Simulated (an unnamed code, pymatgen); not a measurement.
## What does B4MoPt2 look like in a diffractometer?

Space group Immm (no. 71), a = 3.1850 Å, b = 3.3430 Å, c = 12.9458 Å.

```csv
site,atom,x,y,z
4i,Pt,0,0,0.8114
2b,Mo,1/2,0,0
4j,B,1/2,0,0.5673
4i,B,0,0,0.6359
```

The structure is made up (other elements in a known structure type) and was relaxed with DFT (r2SCAN) in that symmetry; it need not be stable.

Q: Which lines appear with neutrons of λ = 1 Å (absorption by B left out) between 2° and 45°, and how strong are they (lines of intensity 1 or more; no thermal factor)?

```
2θ (°)   d (Å)      I  hkl
17.774  3.2365    1.2  004
18.607  3.0928    1.2  101
21.812  2.6427    2.3  013
22.503  2.5626   12.4  103
25.046  2.3060   10.4  110
26.615  2.1722  100.0  112
26.798  2.1576    6.9  006
28.276  2.0470   64.0  015
28.821  2.0091    5.5  105
30.881  1.8780   20.6  114
34.812  1.6715   40.0  020
35.996  1.6182    3.2  008
36.436  1.5993   41.6  107
36.597  1.5925   36.5  200
37.006  1.5755   23.9  116
41.850  1.4000    7.8  123
43.008  1.3640    1.3  213
44.354  1.3246    2.0  118
44.469  1.3214    5.4  026
44.471  1.3213    1.1  019
44.842  1.3109   12.2  109
```

The strongest lines are 112 at 26.61°, 015 at 28.28° and 107 at 36.44°. These are simulated lines (pymatgen; kinematic powder neutron diffraction, constant wavelength, bound coherent scattering lengths of natural elements, Lorentz factor 1/(sin² θ cos θ), nuclear scattering alone).

Intensity goes as |F|² × multiplicity × Lorentz factor, with F = Σ b exp(−B s²) × Σ exp 2πi(hx + ky + lz) over the elements, s = sin θ/λ (b in fm):

| hkl | s (Å⁻¹) | Pt: b·T × phase sum | Mo: b·T × phase sum | B: b·T × phase sum | abs F | m | L | I |
| --- | --- | --- | --- | --- | --- | --- | --- | --- |
| 112 | 0.230 | 9.60 × (-2.87) | 6.71 × (-2.00) | 5.30 × (-3.20) | 57.9 | 8 | 19.4 | 100.0 |
| 107 | 0.313 | 9.60 × (-1.70) | 6.71 × (-2.00) | 5.30 × (-7.75) | 70.8 | 4 | 10.8 | 41.6 |
| 013 | 0.189 | 9.60 × (-3.66) | 6.71 × (2.00) | 5.30 × (2.16) | 10.3 | 4 | 28.4 | 2.3 |

For 112, |F| is 61 % of what all atoms in phase would give; for 013 it is 11 %.

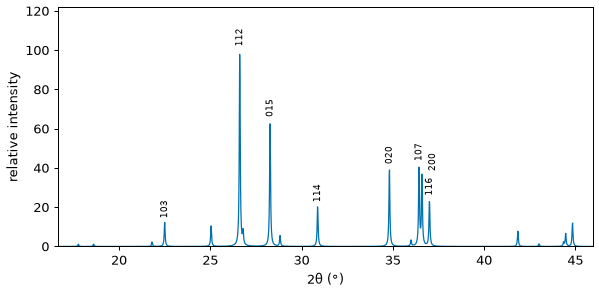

The lines, drawn with a common width; the strongest carry their indices.

What the underlying runs cost (B4MoPt2), all on 4 threads of Arm Neoverse V2, shared host:

| program | run | level | atoms | k-mesh | cutoff | wall time |
| --- | --- | --- | --- | --- | --- | --- |
| pymatgen | neutron powder pattern | – | – | – | – | 1.1 s |
| unnamed code | cell relaxation | r2SCAN | 7 | 12×12×12 | 500 eV | 2.2 min |

[Logs are printed without paths, hosts, clocks, repeated set-up lines and the standing remarks that a program may print on its own settings, such as how far it seeks lower states.]

[A formula made up here can match a known compound.]
